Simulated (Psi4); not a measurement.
**C3H8S (1-propanethiol) at TPSS/def2-SVP**

What is the vertical singlet–triplet gap of C3H8S (1-propanethiol) at TPSS/def2-SVP? 

The results are computed with Psi4 1.11.

2 further runs of the same task are left out: 2 set aside as unsound or not needed.

## Step 1: The system as given

The species is C3H8S (12 atoms), meant as a singlet with charge 0. SMILES: `CCCS`. Geometry: relaxed at PBE0-D4/def2-TZVP. This is one conformer, not always the lowest.

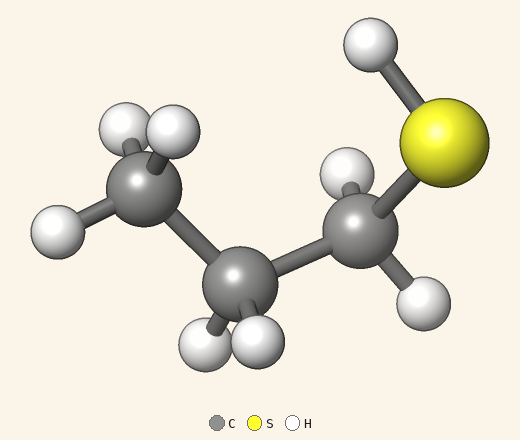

Viewed from a chosen angle; carbon grey, sulfur yellow, hydrogen white.

## Step 2: A single-point energy at TPSS/def2-SVP

Contents of calc.inp:

```
memory 1600 MB

molecule {
  0 1
  C
  C 1 r2
  C 2 r3 1 a3
  S 3 r4 2 a4 1 d4
  H 1 r5 2 a5 3 d5
  H 1 r6 5 a6 2 d6
  H 1 r7 6 a7 5 d7
  H 2 r8 1 a8 7 d8
  H 2 r9 8 a9 3 d9
  H 3 r10 2 a10 9 d10
  H 3 r11 10 a11 2 d11
  H 4 r12 3 a12 10 d12

  r2 = 1.517295
  r3 = 1.519274
  a3 = 113.92492
  r4 = 1.814052
  a4 = 115.29223
  d4 = 66.08452
  r5 = 1.094278
  a5 = 111.20911
  d5 = 56.51185
  r6 = 1.092476
  a6 = 108.02647
  d6 = 122.3277
  r7 = 1.091798
  a7 = 107.43644
  d7 = -115.90516
  r8 = 1.096588
  a8 = 109.46865
  d8 = 55.91889
  r9 = 1.094164
  a9 = 106.68341
  d9 = -116.83234
  r10 = 1.092475
  a10 = 110.29894
  d10 = 60.16983
  r11 = 1.092713
  a11 = 106.90431
  d11 = -120.98099
  r12 = 1.341554
  a12 = 97.57029
  d12 = 167.2336
  symmetry c1
  no_reorient
  no_com
}

set basis def2-SVP
set puream true
set e_convergence 1e-09
set d_convergence 1e-08
set scf_type pk
set dft_radial_points 99
set dft_spherical_points 590

e, wfn = energy('tpss', return_wfn=True)
oeprop(wfn, 'QUADRUPOLE', 'DIPOLE', 'WIBERG_LOWDIN_INDICES')
print_variables()
```

Command:

```bash
psi4 -n 1 calc.inp calc.out
```

calc.out:

```text
[...]
  Running in c1 symmetry.
[...]
  Nuclear repulsion =  167.166500363860990
[...]
  Multiplicity = 1
[...]
  Nalpha       = 21
  Nbeta        = 21
[...]
    Number of basis functions: 100
[...]
   @RKS iter   1:  -516.70625297721585    6.94363e-03   9.00238e-03 ADIIS/DIIS
[...]
   @RKS iter  12:  -517.16235634497252   -7.84439e-12   4.16863e-09 DIIS
[...]
    Orbital Energies [Eh]
    ---------------------
    Doubly Occupied:
       1A    -88.327397     2A    -10.028424     3A    -10.003847
       4A     -9.996399     5A     -7.727574     6A     -5.715046
       7A     -5.710912     8A     -5.702663     9A     -0.749630
      10A     -0.678131    11A     -0.604381    12A     -0.528363
      13A     -0.433289    14A     -0.414512    15A     -0.376003
      16A     -0.370413    17A     -0.324842    18A     -0.312104
      19A     -0.307162    20A     -0.285061    21A     -0.200853
[...]
  @RKS Final Energy:  -517.16235634497252
   => Energetics <=
    Nuclear Repulsion Energy =            167.1665003638609903
    One-Electron Energy =               -1040.3104461193076986
    Two-Electron Energy =                 400.9957330147890389
    DFT Exchange-Correlation Energy =     -45.0141436043148673
    Empirical Dispersion Energy =           0.0000000000000000
    VV10 Nonlocal Energy =                  0.0000000000000000
    Total Energy =                       -517.1623563449725225
[...]
 Multipole Moments:
 ------------------------------------------------------------------------------------
     Multipole            Electronic (a.u.)      Nuclear  (a.u.)        Total (a.u.)
 ------------------------------------------------------------------------------------
 L = 1.  Multiply by 2.5417464519 to convert [e a0] to [Debye]
 Dipole X            :          3.8997948           -4.4174553           -0.5176604
 Dipole Y            :         -4.7557191            5.0390176            0.2832985
 Dipole Z            :          3.0551248           -3.2807890           -0.2256642
 Magnitude           :                                                    0.6317869
 L = 2.  Multiply by 1.3450342976 to convert [e a0^2] to [Debye ang]
 Quadrupole XX       :       -124.3281880           98.3391341          -25.9890539
 Quadrupole XY       :        103.6929745         -103.3976493            0.2953252
[...]
```

Wall time 55 s (1 thread of AMD EPYC 9R45 (Zen 5), shared host); peak memory 0.81 GiB.

## Step 3: The triplet: energy and gradient at UTPSS/def2-SVP

Contents of calc.inp:

```
memory 1.6 GB

molecule geom {
  0 3
  C     -1.283300    -0.379200    -0.272800
  C      0.045200    -0.724800     0.373600
  C      1.180600     0.206600    -0.015700
  S      1.010700     1.918500     0.559900
  H     -1.199600    -0.359800    -1.363700
  H     -1.640700     0.599300     0.056300
  H     -2.049500    -1.112000    -0.012100
  H      0.337600    -1.742000     0.086700
  H     -0.058900    -0.723300     1.462800
  H      2.117600    -0.129200     0.434600
  H      1.332400     0.212800    -1.097800
  H      0.025600     2.287900    -0.272500
  symmetry c1
  no_reorient
  no_com
}

set {
  basis                def2-SVP
  reference            uks
  puream               true
  e_convergence        1e-09
  d_convergence        1e-08
  scf_type             pk
  dft_radial_points    99
  dft_spherical_points 590
  maxiter              200
}

energy_value = gradient("tpss")
```

Command:

```bash
psi4 calc.inp calc.out -n 1
```

calc.out, shortened:

```text
[...]
  Running in c1 symmetry.
[...]
  Nuclear repulsion =  167.166507708797212
[...]
  Multiplicity = 3
[...]
  Nalpha       = 22
  Nbeta        = 20
[...]
    Number of basis functions: 100
[...]
   @UKS iter   1:  -516.39421797821228    3.18979e-01   9.79786e-03 ADIIS/DIIS
[...]
   @UKS iter  17:  -516.95981879732767   -2.72848e-12   5.19510e-09 DIIS
[...]
   @S^2 Observed:                2.005044153E+00
[...]
  @UKS Final Energy:  -516.95981879732767
   => Energetics <=
    Nuclear Repulsion Energy =            167.1665077087972122
    One-Electron Energy =               -1039.1019209442479223
    Two-Electron Energy =                 399.9730886565946548
    DFT Exchange-Correlation Energy =     -44.9974942184715658
    Empirical Dispersion Energy =           0.0000000000000000
    VV10 Nonlocal Energy =                  0.0000000000000000
    Total Energy =                       -516.9598187973276708
[...]
 Multipole Moments:
[...]
  -Total Gradient:
     Atom            X                  Y                   Z
    ------   -----------------  -----------------  -----------------
       1        0.003061607589     0.001652331275     0.001249831241
       2        0.008558075615     0.003896925427     0.003006468530
       3        0.000963743628     0.012321989303     0.012433380439
       4       -0.085423471860    -0.013492211798    -0.096619411992
       5       -0.000200067962    -0.001948601482     0.006142897475
       6        0.002761157403    -0.008091412898     0.000408645834
       7        0.005774272458     0.007544319712    -0.003117113439
       8       -0.003564961913     0.005481630350     0.000047284535
       9       -0.000616435424    -0.000001694525    -0.009592551009
      10       -0.005058958146    -0.003420896061    -0.005744599948
      11        0.004274707045    -0.001684459406     0.017743232062
      12        0.069465984508    -0.002258753748     0.074041541080
[...]
```

Wall time 2.3 min (1 thread of AMD EPYC 9R45 (Zen 5), shared host); peak memory 0.82 GiB.

## Step 4: Results

Level: TPSS/def2-SVP.

| quantity | value |
| --- | --- |
| singlet: total energy | -517.16236 Eh |
| singlet: dipole moment | 1.61 D |
| singlet: HOMO energy | -5.47 eV |
| singlet: LUMO energy | 0.41 eV |
| singlet: HOMO–LUMO gap | 5.87 eV |
| triplet: total energy | -516.95982 Eh |
| triplet: dipole moment | 1.64 D |
| triplet: HOMO energy (highest over α and β) | -0.58 eV |
| triplet: ⟨S²⟩ | 2.005 |
| triplet: largest force on an atom | 6.668 eV/Å |
| vertical energy of the triplet above the singlet | 5.511 eV |

In words: At this shape the triplet lies 5.51 eV (127 kcal/mol) above the singlet.
